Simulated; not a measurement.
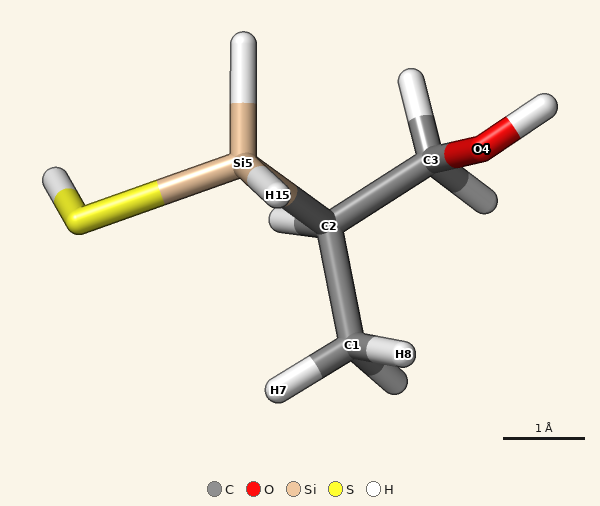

Fig. 1: The input geometry (stick view, seen at a tilt; atoms are numbered from 1 in the order of the input).

# Molecular dynamics, with input and output: C3H10OSSi (part 1 of 2)

- system: C3H10OSSi, SMILES CC(CO)[SiH2]S
- method: RHF/def2-SVP

One setting was made poor on purpose. It belongs to a series of runs on one base structure; here: dynamics from the start. Figures and captions count atoms from 1; the log counts them from 0 in places.

Input file:
```yaml
crystal:
  periodic: [false, false, false]
  atoms:
    - { symbol: C, position_ang: [-0.618714, -1.279178, 0.872511] }
    - { symbol: C, position_ang: [-0.234623, -0.323921, -0.265739] }
    - { symbol: C, position_ang: [1.134945, -0.643949, -0.854943] }
    - { symbol: O, position_ang: [2.111392, -0.257337, 0.069661] }
    - { symbol: Si, position_ang: [-0.303815, 1.499885, 0.2842] }
    - { symbol: S, position_ang: [-2.360629, 2.148481, 0.530483] }
    - { symbol: H, position_ang: [-1.592303, -1.023477, 1.293955] }
    - { symbol: H, position_ang: [0.117847, -1.244391, 1.676138] }
    - { symbol: H, position_ang: [-0.674069, -2.310533, 0.514209] }
    - { symbol: H, position_ang: [-0.968786, -0.430757, -1.072462] }
    - { symbol: H, position_ang: [1.267619, -0.107437, -1.800848] }
    - { symbol: H, position_ang: [1.21017, -1.71531, -1.075125] }
    - { symbol: H, position_ang: [2.977021, -0.41329, -0.271757] }
    - { symbol: H, position_ang: [0.360632, 2.351437, -0.729196] }
    - { symbol: H, position_ang: [0.284148, 1.722716, 1.618172] }
    - { symbol: H, position_ang: [-2.733636, 2.004262, -0.745059] }
basis:
  gaussian: { orbitals: def2-SVP }
hamiltonian:
  xc: hf
md:
  timestep: 4.0
  n_steps: 40
  ensemble: nve
  temperature: 300.0
  initial_velocities: maxwell_boltzmann
  seed: 127096
scf:
  lower_state_search: "off"
```

Hardware: 2 threads of Arm Neoverse V1, 16 GiB of memory available, shared host.

Launched with:
```bash
dft run input.yaml --threads 2 --pin off --max-ram 3072MiB --backend cpu --events-out ev --progress --plain --runs-dir out
```

What the program printed:
```
Engine: dft, aarch64-unknown-linux-gnu
Functional definition: HF
  exchange = exact_x
  correlation = 0
these checks for a lower state are left out or cut short: stability, starts, cluster_reference, orbital_swaps, neighbouring_geometries, increment
1538 factors; integrals over basis functions are off by at most 4.8e-4 eV
mean field evaluation 1: about -23953.5533 eV, gradient 3.7e1 eV
mean field evaluation 2: about -23953.6657 eV, gradient 3.7e1 eV
mean field evaluation 4: about -23957.3344 eV, gradient 4.2e0 eV
mean field evaluation 8: about -23957.3936 eV, gradient 2.1e-1 eV
mean field -23957.39377501 eV, -880.4179823270 hartree, gradient 1.8e-6 eV, S^2 0.000000; 0 other end points of the search recorded, 0 dependent functions left out
the calculation of the forces begins
reference -23957.39377501 eV, -880.4179823270 hartree; 33, 33 occupied and 109, 109 virtual orbitals, 1538 factors
md step     0: t =     0.00 fs  T =   300.0 K  F+E_penalty+E_count = -23957.39377501 eV  E_kin = 0.542892 eV  conserved = -23956.85088302 eV  (25 SCF iters)
these checks for a lower state are left out or cut short: stability, starts, cluster_reference, orbital_swaps, neighbouring_geometries, increment
1538 factors; integrals over basis functions are off by at most 4.2e-4 eV
mean field evaluation 16: about -23956.7457 eV, gradient 1.6e-1 eV
mean field -23956.86333993 eV, -880.3984891973 hartree, gradient 1.1e-6 eV, S^2 0.000000; 0 other end points of the search recorded, 0 dependent functions left out
[... from here on the field's lines of each further geometry are left out, up to the last ...]
md step     1: t =     4.00 fs  T =   226.9 K  F+E_penalty+E_count = -23956.86333993 eV  E_kin = 0.410528 eV  conserved = -23956.45281146 eV  (24 SCF iters)
md step     2: t =     8.00 fs  T =  3398.9 K  F+E_penalty+E_count = -23953.84091129 eV  E_kin = 6.150737 eV  conserved = -23947.69017449 eV  (30 SCF iters)
md step     3: t =    12.00 fs  T = 1444834.1 K  F+E_penalty+E_count = -23895.36145650 eV  E_kin = 2614.629574 eV  conserved = -21280.73188271 eV  (37 SCF iters)
md step     4: t =    16.00 fs  T = 5880787.8 K  F+E_penalty+E_count = -23907.14725735 eV  E_kin = 10642.108694 eV  conserved = -13265.03856364 eV  (70 SCF iters)
md step     5: t =    20.00 fs  T = 5933774.3 K  F+E_penalty+E_count = -23896.99552142 eV  E_kin = 10737.995243 eV  conserved = -13159.00027794 eV  (187 SCF iters)
md step     6: t =    24.00 fs  T = 5964511.5 K  F+E_penalty+E_count = -23886.95852462 eV  E_kin = 10793.618472 eV  conserved = -13093.34005289 eV  (206 SCF iters)
md step     7: t =    28.00 fs  T = 6050838.5 K  F+E_penalty+E_count = -23885.35178318 eV  E_kin = 10949.839346 eV  conserved = -12935.51243703 eV  (160 SCF iters)
md step     8: t =    32.00 fs  T = 6049832.5 K  F+E_penalty+E_count = -23883.81280453 eV  E_kin = 10948.018776 eV  conserved = -12935.79402841 eV  (127 SCF iters)
md step     9: t =    36.00 fs  T = 6048867.7 K  F+E_penalty+E_count = -23882.11108444 eV  E_kin = 10946.272787 eV  conserved = -12935.83829784 eV  (123 SCF iters)
md step    10: t =    40.00 fs  T = 6048170.6 K  F+E_penalty+E_count = -23881.16516288 eV  E_kin = 10945.011362 eV  conserved = -12936.15380125 eV  (135 SCF iters)
md step    11: t =    44.00 fs  T = 6048514.6 K  F+E_penalty+E_count = -23881.72187753 eV  E_kin = 10945.633908 eV  conserved = -12936.08796918 eV  (128 SCF iters)
md step    12: t =    48.00 fs  T = 6046637.8 K  F+E_penalty+E_count = -23880.55628521 eV  E_kin = 10942.237613 eV  conserved = -12938.31867263 eV  (181 SCF iters)
md step    13: t =    52.00 fs  T = 6047343.4 K  F+E_penalty+E_count = -23882.41798077 eV  E_kin = 10943.514479 eV  conserved = -12938.90350148 eV  (646 SCF iters)
md step    14: t =    56.00 fs  T = 6047631.7 K  F+E_penalty+E_count = -23877.97794864 eV  E_kin = 10944.036077 eV  conserved = -12933.94187209 eV  (163 SCF iters)
md step    15: t =    60.00 fs  T = 6046898.9 K  F+E_penalty+E_count = -23877.15336118 eV  E_kin = 10942.709954 eV  conserved = -12934.44340754 eV  (268 SCF iters)
md step    16: t =    64.00 fs  T = 6046749.3 K  F+E_penalty+E_count = -23877.02055956 eV  E_kin = 10942.439245 eV  conserved = -12934.58131443 eV  (230 SCF iters)
md step    17: t =    68.00 fs  T = 6046443.9 K  F+E_penalty+E_count = -23876.42650816 eV  E_kin = 10941.886643 eV  conserved = -12934.53986561 eV  (173 SCF iters)
md step    18: t =    72.00 fs  T = 6046122.4 K  F+E_penalty+E_count = -23875.81240375 eV  E_kin = 10941.304883 eV  conserved = -12934.50752112 eV  (196 SCF iters)
md step    19: t =    76.00 fs  T = 6046073.3 K  F+E_penalty+E_count = -23875.71031468 eV  E_kin = 10941.215914 eV  conserved = -12934.49440083 eV  (176 SCF iters)
md step    20: t =    80.00 fs  T = 6046410.1 K  F+E_penalty+E_count = -23876.33722160 eV  E_kin = 10941.825541 eV  conserved = -12934.51168015 eV  (204 SCF iters)
md step    21: t =    84.00 fs  T = 6046842.7 K  F+E_penalty+E_count = -23877.17282476 eV  E_kin = 10942.608318 eV  conserved = -12934.56450695 eV  (230 SCF iters)
md step    22: t =    88.00 fs  T = 6046915.0 K  F+E_penalty+E_count = -23877.24238769 eV  E_kin = 10942.739126 eV  conserved = -12934.50326190 eV  (243 SCF iters)
md step    23: t =    92.00 fs  T = 6046497.9 K  F+E_penalty+E_count = -23876.54320495 eV  E_kin = 10941.984301 eV  conserved = -12934.55890421 eV  (213 SCF iters)
md step    24: t =    96.00 fs  T = 6045817.6 K  F+E_penalty+E_count = -23875.21969610 eV  E_kin = 10940.753278 eV  conserved = -12934.46641832 eV  (155 SCF iters)
md step    25: t =   100.00 fs  T = 6045456.2 K  F+E_penalty+E_count = -23874.54921122 eV  E_kin = 10940.099216 eV  conserved = -12934.44999543 eV  (205 SCF iters)
md step    26: t =   104.00 fs  T = 6045631.8 K  F+E_penalty+E_count = -23874.89370966 eV  E_kin = 10940.417109 eV  conserved = -12934.47660086 eV  (195 SCF iters)
md step    27: t =   108.00 fs  T = 6046056.2 K  F+E_penalty+E_count = -23875.75834495 eV  E_kin = 10941.184977 eV  conserved = -12934.57336813 eV  (215 SCF iters)
md step    28: t =   112.00 fs  T = 6046198.7 K  F+E_penalty+E_count = -23875.83968935 eV  E_kin = 10941.442995 eV  conserved = -12934.39669419 eV  (176 SCF iters)
md step    29: t =   116.00 fs  T = 6045956.5 K  F+E_penalty+E_count = -23875.56014794 eV  E_kin = 10941.004647 eV  conserved = -12934.55550063 eV  (156 SCF iters)
md step    30: t =   120.00 fs  T = 6045480.0 K  F+E_penalty+E_count = -23874.60270330 eV  E_kin = 10940.142250 eV  conserved = -12934.46045369 eV  (147 SCF iters)
md step    31: t =   124.00 fs  T = 6045299.3 K  F+E_penalty+E_count = -23874.25224797 eV  E_kin = 10939.815260 eV  conserved = -12934.43698775 eV  (175 SCF iters)
md step    32: t =   128.00 fs  T = 6045691.0 K  F+E_penalty+E_count = -23874.98369128 eV  E_kin = 10940.524191 eV  conserved = -12934.45950047 eV  (186 SCF iters)
md step    33: t =   132.00 fs  T = 6046448.9 K  F+E_penalty+E_count = -23876.43543980 eV  E_kin = 10941.895705 eV  conserved = -12934.53973502 eV  (178 SCF iters)
md step    34: t =   136.00 fs  T = 6047041.1 K  F+E_penalty+E_count = -23877.40872286 eV  E_kin = 10942.967439 eV  conserved = -12934.44128385 eV  (179 SCF iters)
md step    35: t =   140.00 fs  T = 6047298.4 K  F+E_penalty+E_count = -23878.00707430 eV  E_kin = 10943.432926 eV  conserved = -12934.57414826 eV  (190 SCF iters)
md step    36: t =   144.00 fs  T = 6047303.9 K  F+E_penalty+E_count = -23877.93996157 eV  E_kin = 10943.443007 eV  conserved = -12934.49695461 eV  (239 SCF iters)
md step    37: t =   148.00 fs  T = 6047633.7 K  F+E_penalty+E_count = -23878.49826302 eV  E_kin = 10944.039747 eV  conserved = -12934.45851554 eV  (171 SCF iters)
md step    38: t =   152.00 fs  T = 6048548.9 K  F+E_penalty+E_count = -23880.50152792 eV  E_kin = 10945.695875 eV  conserved = -12934.80565247 eV  (154 SCF iters)
the calculation of the forces begins
reference -23881.24805792 eV, -877.6196788371 hartree; 33, 33 occupied and 109, 109 virtual orbitals, 1472 factors
md step    39: t =   156.00 fs  T = 6048969.9 K  F+E_penalty+E_count = -23881.24805792 eV  E_kin = 10946.457816 eV  conserved = -12934.79024155 eV  (189 SCF iters)
these checks for a lower state are left out or cut short: stability, starts, cluster_reference, orbital_swaps, neighbouring_geometries, increment
1472 factors; integrals over basis functions are off by at most 7.4e-4 eV
mean field evaluation 928: about -23879.9575 eV, gradient 2.7e-3 eV
mean field -23879.95746995 eV, -877.5722506040 hartree, gradient 1.3e-6 eV, S^2 0.000000; 0 other end points of the search recorded, 0 dependent functions left out
the calculation of the forces begins
reference -23879.95746995 eV, -877.5722506040 hartree; 33, 33 occupied and 109, 109 virtual orbitals, 1472 factors
md step    40: t =   160.00 fs  T = 6048409.1 K  F+E_penalty+E_count = -23879.95746995 eV  E_kin = 10945.442930 eV  conserved = -12934.51453988 eV  (201 SCF iters)
```

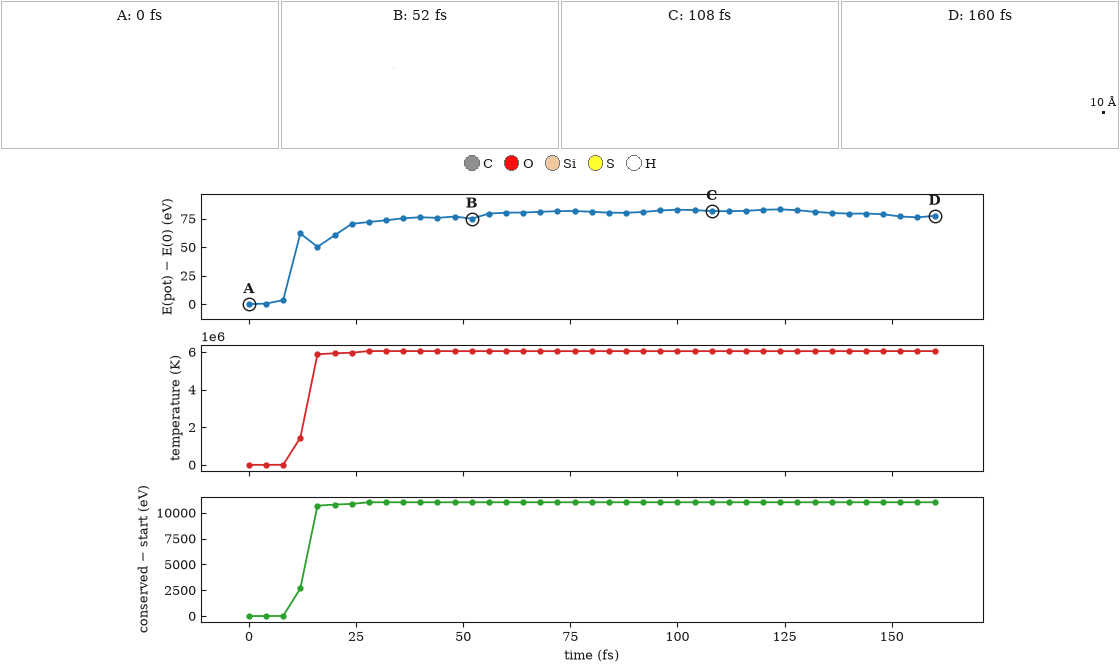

Fig. 2: Frames of the molecular dynamics (ball-and-stick, seen at a tilt) above the curves, on which the letters mark them. The trajectory kept here has 41 frames over 160 fs. The temperature starts at 300 K, ranges from 227 to 6050839 K and averages 6046662 K over the second half. The potential energy ends 77.436 eV above its first value. The conserved quantity stays within 11000 eV. After an unweighted best fit of the last frame on the first, the root-mean-square displacement is 506.52 Å, and H13 has moved furthest (1927.17 Å).

```
Total energy: -23879.95746995 eV, -877.5722506040 hartree
Atom 0 at     0.973399    -3.518415    -1.376800 Å, force     0.193428    -0.852228    -0.385169 eV/Å
Atom 1 at     2.114098     9.645164   -10.529481 Å, force    -0.000032    -0.000055     0.000080 eV/Å
Atom 2 at     1.259490    -4.738246    -1.932900 Å, force    -0.195911     0.853812     0.387130 eV/Å
Atom 3 at  -108.479450    34.504652    57.291132 Å, force     0.000001    -0.000000    -0.000000 eV/Å
Atom 4 at    -1.536262    -0.059230     3.621877 Å, force     0.478738     0.598339    -0.704803 eV/Å
Atom 5 at     0.184217    -0.253685     2.697763 Å, force    -1.012159     0.075856     0.571497 eV/Å
Atom 6 at   -83.562964    23.122669    40.161008 Å, force     0.000165    -0.000055     0.000022 eV/Å
Atom 7 at    86.626648    -5.377733   190.287090 Å, force    -0.000090     0.000012    -0.000090 eV/Å
Atom 8 at   -14.580892   -47.308091    -8.747702 Å, force     0.000534     0.002156     0.000472 eV/Å
Atom 9 at   -22.564050     1.365813   -24.523321 Å, force     0.002381     0.001456    -0.001401 eV/Å
Atom 10 at     4.049077    23.002089   -52.084116 Å, force    -0.001965    -0.001671     0.002119 eV/Å
Atom 11 at    -7.441092   -10.567630    21.619049 Å, force    -1.274437     0.201084     2.118609 eV/Å
Atom 12 at  1765.964353  -559.697335  -864.562860 Å, force    -0.000002     0.000001     0.000001 eV/Å
Atom 13 at    -2.548689     1.101606     3.454116 Å, force     0.534908    -0.677608     0.130134 eV/Å
Atom 14 at    -8.741413   -10.362387    23.780629 Å, force     1.274440    -0.201094    -2.118606 eV/Å
Atom 15 at   -56.695269   108.333532  -238.176638 Å, force     0.000002    -0.000002     0.000005 eV/Å
Dipole moment:   -60.621964    16.913115    36.155705 e Å
Checks for a lower state left out: stability, starts, cluster_reference, orbital_swaps, neighbouring_geometries, increment
```

Trajectory as extended XYZ (Å, eV, eV/Å), 13 of the 41 frames kept, from step=0 to step=40:
```
16
Properties=species:S:1:pos:R:3:forces:R:3 step=0 time_fs=0.0 energy=-23957.39378 temperature=300.0
C    -0.6187   -1.2792    0.8725   -0.0015  -0.0035   0.0022
C    -0.2346   -0.3239   -0.2657   -0.0030   0.0054  -0.0024
C     1.1349   -0.6439   -0.8549   -0.0081   0.0018  -0.0023
O     2.1114   -0.2573    0.0697   -0.0033   0.0051   0.0052
Si   -0.3038    1.4999    0.2842   -0.0004   0.0016   0.0030
S    -2.3606    2.1485    0.5305   -0.0029  -0.0005  -0.0068
H    -1.5923   -1.0235    1.2940    0.0014   0.0008  -0.0023
H     0.1178   -1.2444    1.6761    0.0019  -0.0016  -0.0015
H    -0.6741   -2.3105    0.5142    0.0012   0.0013  -0.0001
H    -0.9688   -0.4308   -1.0725   -0.0015  -0.0025   0.0013
H     1.2676   -0.1074   -1.8008    0.0045  -0.0021   0.0024
H     1.2102   -1.7153   -1.0751   -0.0002  -0.0006   0.0006
H     2.9770   -0.4133   -0.2718    0.0089  -0.0037  -0.0036
H     0.3606    2.3514   -0.7292    0.0011  -0.0016   0.0005
H     0.2841    1.7227    1.6182   -0.0010  -0.0004  -0.0036
H    -2.7336    2.0043   -0.7451    0.0027   0.0003   0.0075
```

Cost: the run behind this (16 atoms in its input) took 3.5 min of wall time on 2 threads of Arm Neoverse V1. The machine was shared, and the program was a development build.
